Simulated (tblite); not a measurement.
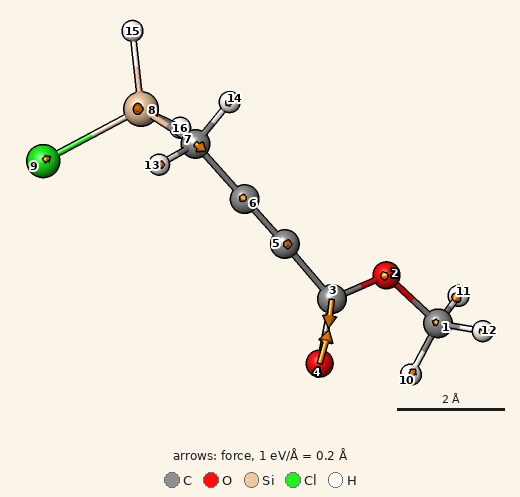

Starting geometry of C5H7ClO2Si with the computed forces as orange arrows. A ball-and-stick model, seen from a free direction.

Method: tblite 0.8.0, GFN2-xTB geometry optimisation, gas phase. 

Q: What follows when this structure is relaxed?

A: It isn't relaxed: the largest force vector, on O4, is 3.50 eV/Å. The final displacements have little in common with the starting forces (cosine between the two patterns 0.12). After 114 geometry steps the energy has fallen by 43.2 kJ/mol. The atom that moves furthest after the best rigid fit is H15 (1.07 Å). By element the largest moves are H 1.07 Å, Cl 0.99 Å, C 0.25 Å, O 0.11 Å, Si 0.10 Å. Among the contacts that change: Si8–Cl9 2.077 → 2.006 Å, C3–O4 1.258 → 1.205 Å, C7–Si8 1.878 → 1.923 Å, C6–C7 1.473 → 1.433 Å. Bond angles that change, for instance: C1–O2–C3 122.4° → 116.1°, C7–Si8–H15 112.5° → 106.9°, O4–C3–C5 119.6° → 124.7°. Among other motions, groups turn about C7–Si8 by about 40°. The run took 1.7 s on 1 thread of Arm Neoverse N1, with other jobs on the host.
